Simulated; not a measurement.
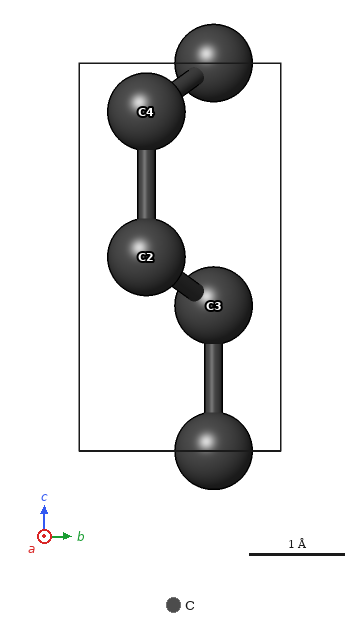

Fig. 1: The structure as given in the input (ball-and-stick view of the cell of the calculation, along the a axis; atoms are numbered from 1 in the order of the input). Near neighbours in the crystal (not all of them lie inside the picture): C has 4 C at 1.52 to 1.54 Å.

# C: a changed input and its effect

System: C (4 atoms in the cell).
Method of run A: DFT, PBE, plane waves, PAW, no spin polarisation.

The structure was built on a prototype by a generator. The geometry comes from this level: r2SCAN (a point of a series of volumes). Text and figures count atoms from 1; the logs count them from 0 in places.

**Input file, run A**
```yaml
crystal:
  lattice:
    - [2.4693642601, 0.0, 0.0]
    - [-1.2346821301, 2.1385321804, 0.0]
    - [0.0, 0.0, 4.1125263138]
  atoms:
    - { symbol: C, position: [0.3333333333, 0.6666666667, 0.0002313166] }
    - { symbol: C, position: [0.6666666667, 0.3333333333, 0.5002313166] }
    - { symbol: C, position: [0.3333333333, 0.6666666667, 0.3747686834] }
    - { symbol: C, position: [0.6666666667, 0.3333333333, 0.8747686834] }
kpoints:
  mp_grid: { grid: [6, 6, 2] }
hamiltonian:
  xc: pbe
scf:
  occupations: { method: fermi_dirac, width: 0.02 }
  n_extra_bands: 5
output:
  forces: true
  stress: true
  eigenvalues: true
basis:
  ecutwfc: 260
```

Launched with:
```bash
dft run input.yaml --threads 2 --pin off --max-ram 3686MiB --backend cpu --events-out ev --progress --plain --runs-dir out
```

Hardware: 2 threads of Arm Neoverse V1, 24 GiB of memory available, shared host.

**Output, shortened to warnings, some set-up lines, iterations and results (run A)**
```
Warning: basis.ecutwfc = 260 eV is below the records' recommended 420 eV, and the density's cutoff is lower with it unless basis.ecutrho_ratio is high enough to keep the records' density cutoff: compare with a run at a higher cutoff
Basis set: ecut = 260 eV, 209 PW (Γ), exchange–correlation on 30×30×48 points (8 copies of the dense FFT grid, shifted against one another)
Symmetry: 24 space group operations
k-points: 14 of 72
Initial density: superposition of atomic densities (neutral atoms: chi_scale 0, normalization atom), corrected by the library's trained network
[...]
SCF iter   1: F=—  HF=-1001.758852 eV  |F-HF|=—  |Δ(HF+E_count)|=         —  Δρ=2.43e-2  dr2=3.44e-2  ethr=1.77e-3  ⟨swp⟩=5.6  Hψ=1005  notcnv=0
SCF iter   2: F=—  HF=-1001.760509 eV  |F-HF|=—  |Δ(HF+E_count)|=   1.66e-3  Δρ=1.12e-2  dr2=6.00e-3  ethr=2.15e-4  ⟨swp⟩=2.1  Hψ=357  notcnv=0  defer=14
SCF iter   3: F=—  HF=-1001.763428 eV  |F-HF|=—  |Δ(HF+E_count)|=   2.92e-3  Δρ=1.01e-3  dr2=4.18e-5  ethr=3.75e-5  ⟨swp⟩=2.4  Hψ=323  notcnv=0  defer=14
SCF iter   4: F=—  HF=-1001.763469 eV  |F-HF|=—  |Δ(HF+E_count)|=   4.07e-5  Δρ=4.38e-5  dr2=1.47e-7  ethr=2.61e-7  ⟨swp⟩=2.3  Hψ=266  notcnv=0  defer=14
SCF iter   5: F=-1001.763469 eV  HF=-1001.763469 eV  |F-HF|=6.10e-10  |Δ(HF+E_count)|=   1.11e-7  Δρ=4.58e-6  dr2=2.16e-9  ethr=9.18e-10  ⟨swp⟩=2.1  Hψ=282  notcnv=0  defer=14
SCF iter   6: F=-1001.763469 eV  HF=-1001.763469 eV  |F-HF|=9.00e-11  |Δ(HF+E_count)|=  6.94e-10  Δρ=8.27e-7  dr2=6.26e-11  ethr=1.35e-11  ⟨swp⟩=4.9  Hψ=748  notcnv=0
SCF 1 converged in 6 iterations: F = -1001.763469 eV  dr2 = 6.26e-11
SCF converged after 6 iterations
Free energy (F): -1001.763469 eV
Harris-Foulkes:  -1001.763469 eV  (|F-HF|=9.00e-11)
Internal energy: -1001.763469 eV  (E = F + TS)
E sigma→0 (E₀):  -1001.763469 eV
Fermi energy:    16.079549 eV
--- Per-component energies (eV) ---
  E_band       = 78.413730
  E_kinetic    = 377.580533
  E_local      = -235.933241  (includes V_loc(G=0)·N_el)
  E_nonlocal   = 102.570229
  E_hartree    = 52.560995
  E_xc         = -197.784184
  E_vxc        = -245.744834  (∫ρ·V_xc dr)
  E_paw        = -395.572950  (= ΣΔE_a)
  E_vpaw       = -25.181396  (= ΣTr[D̂ρ^β])
  E_aug_tail   = 0.000386  (compensation charges beyond the density's cutoff)
  E_ewald      = -705.185237
  E_smearing   = -0.000000  (= −TS)
  E_closure    = -0.000000  (closes the sum)
  Σ components = -1001.763469   (vs F -1001.763469, Δ=0.00e0)
--- Forces (eV/Å), atoms counted from 1 ---
  atom   1  C     -0.00000000    -0.00000000     0.07793592
  atom   2  C      0.00000000     0.00000000     0.07793592
  atom   3  C     -0.00000000    -0.00000000    -0.07793592
  atom   4  C      0.00000000     0.00000000    -0.07793592
  max |Σ_I F_I| component: 3.70e-17 eV/Å
--- Stress (GPa, compression-positive) ---
       39.361311      -0.000000       0.000000
       -0.000000      39.361311       0.000000
        0.000000       0.000000      42.770511
  P = ⅓ Tr σ = 40.4977 GPa (404.977 kbar)
```

The input of run B differs as follows (lines with − go, lines with + come):
```diff
-    - [2.4693642601, 0.0, 0.0]
-    - [-1.2346821301, 2.1385321804, 0.0]
-    - [0.0, 0.0, 4.1125263138]
+    - [2.4345798484, 0.0, 0.0]
+    - [-1.2172899242, 2.1084079963, 0.0]
+    - [0.0, 0.0, 4.0545956915]
```

Predict how the results change.

With the same functional and potentials, run B lies 77.7 meV per atom higher. The gap on the mesh goes from 3.19 to 3.09 eV. The pressure goes from 40.50 to 63.75 GPa. The largest force goes from 0.078 to 0.151 eV/Å. The volume per atom goes from 5.43 to 5.20 Å³. The cell is scaled evenly with the atoms at fixed fractional positions, so −ΔP/Δ ln V estimates the bulk modulus midway between the two volumes: about 550 GPa. The number of SCF iterations is the same. The plane waves at Γ go from 209 to 197.

**Output, shortened to warnings, some set-up lines, iterations and results (run B)**
```
Warning: basis.ecutwfc = 260 eV is below the records' recommended 420 eV, and the density's cutoff is lower with it unless basis.ecutrho_ratio is high enough to keep the records' density cutoff: compare with a run at a higher cutoff
Basis set: ecut = 260 eV, 197 PW (Γ), exchange–correlation on 30×30×48 points (8 copies of the dense FFT grid, shifted against one another)
Symmetry: 24 space group operations
k-points: 14 of 72
Initial density: superposition of atomic densities (neutral atoms: chi_scale 0, normalization atom), corrected by the library's trained network
[...]
SCF iter   1: F=—  HF=-1001.452450 eV  |F-HF|=—  |Δ(HF+E_count)|=         —  Δρ=2.70e-2  dr2=4.36e-2  ethr=1.77e-3  ⟨swp⟩=5.6  Hψ=984  notcnv=0
SCF iter   2: F=—  HF=-1001.450368 eV  |F-HF|=—  |Δ(HF+E_count)|=   2.08e-3  Δρ=1.24e-2  dr2=7.42e-3  ethr=2.73e-4  ⟨swp⟩=2.1  Hψ=357  notcnv=0  defer=14
SCF iter   3: F=—  HF=-1001.452657 eV  |F-HF|=—  |Δ(HF+E_count)|=   2.29e-3  Δρ=1.12e-3  dr2=4.83e-5  ethr=4.64e-5  ⟨swp⟩=2.4  Hψ=323  notcnv=0  defer=14
SCF iter   4: F=—  HF=-1001.452706 eV  |F-HF|=—  |Δ(HF+E_count)|=   4.85e-5  Δρ=5.10e-5  dr2=2.16e-7  ethr=3.02e-7  ⟨swp⟩=2.4  Hψ=261  notcnv=0  defer=14
SCF iter   5: F=-1001.452706 eV  HF=-1001.452706 eV  |F-HF|=1.20e-9  |Δ(HF+E_count)|=   7.69e-8  Δρ=5.73e-6  dr2=2.73e-9  ethr=1.35e-9  ⟨swp⟩=2.1  Hψ=281  notcnv=0  defer=14
SCF iter   6: F=-1001.452706 eV  HF=-1001.452706 eV  |F-HF|=1.01e-10  |Δ(HF+E_count)|=   1.70e-9  Δρ=8.82e-7  dr2=6.40e-11  ethr=1.71e-11  ⟨swp⟩=5.1  Hψ=750  notcnv=0
SCF 1 converged in 6 iterations: F = -1001.452706 eV  dr2 = 6.40e-11
SCF converged after 6 iterations
Free energy (F): -1001.452706 eV
Harris-Foulkes:  -1001.452706 eV  (|F-HF|=1.01e-10)
Internal energy: -1001.452706 eV  (E = F + TS)
E sigma→0 (E₀):  -1001.452706 eV
Fermi energy:    16.836320 eV
--- Per-component energies (eV) ---
  E_band       = 87.028308
  E_kinetic    = 383.937702
  E_local      = -229.565867  (includes V_loc(G=0)·N_el)
  E_nonlocal   = 103.495507
  E_hartree    = 51.413082
  E_xc         = -199.450860
  E_vxc        = -247.928847  (∫ρ·V_xc dr)
  E_paw        = -396.021747  (= ΣΔE_a)
  E_vpaw       = -25.736556  (= ΣTr[D̂ρ^β])
  E_aug_tail   = 0.000150  (compensation charges beyond the density's cutoff)
  E_ewald      = -715.260673
  E_smearing   = -0.000000  (= −TS)
  E_closure    = 0.000000  (closes the sum)
  Σ components = -1001.452706   (vs F -1001.452706, Δ=0.00e0)
--- Forces (eV/Å), atoms counted from 1 ---
  atom   1  C      0.00000000    -0.00000000     0.15050686
  atom   2  C      0.00000000     0.00000000     0.15050686
  atom   3  C      0.00000000    -0.00000000    -0.15050686
  atom   4  C      0.00000000     0.00000000    -0.15050686
  max |Σ_I F_I| component: 4.63e-18 eV/Å
--- Stress (GPa, compression-positive) ---
       64.202495      -0.000000       0.000000
        0.000000      64.202495       0.000000
        0.000000       0.000000      62.847714
  P = ⅓ Tr σ = 63.7509 GPa (637.509 kbar)
```

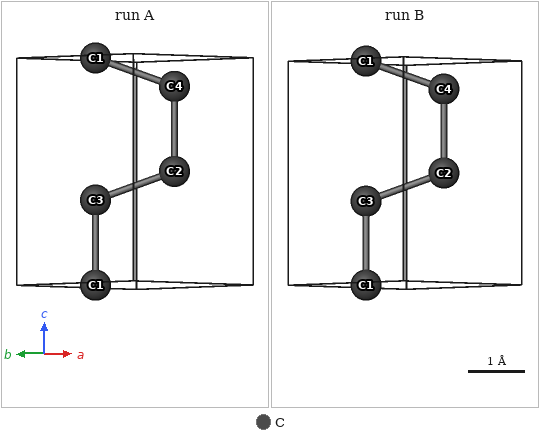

Fig. 2: The two input geometries at one scale (ball-and-stick view of the cell of the calculation, seen at an oblique angle). No atom moves by more than 0.005 Å relative to the cell. The drawn cell changes as follows: a = b 2.469 → 2.435 Å (−1.4 %), c 4.113 → 4.055 Å (−1.4 %); the volume changes by −4.2 %. Among the contacts that change: C1–C3 1.540 → 1.519 Å, C1–C4 1.516 → 1.495 Å.

**The two runs side by side**

| quantity | run A | run B |
| --- | --- | --- |
| outcome | converged | converged |
| free energy per atom (eV) | −250.4409 | −250.3632 |
| gap on the mesh (eV) | 3.19 | 3.09 |
| pressure (GPa) | 40.50 | 63.75 |
| volume per atom (Å³) | 5.43 | 5.20 |
| largest force (eV/Å) | 0.078 | 0.151 |
| SCF iterations | 6 | 6 |
| irreducible k-points | 14 | 14 |
| plane waves at Γ | 209 | 197 |

For both runs: Warnings: the cutoff is below the recommended one. The k-point mesh is coarse for a cell of this size, so the results may not be converged.

Run times: two timed runs behind this (PBE single point; inputs of 4 atoms) took 0.25 s of wall time each, on 2 threads of Arm Neoverse V1. The machines were shared, and the program was a development build.
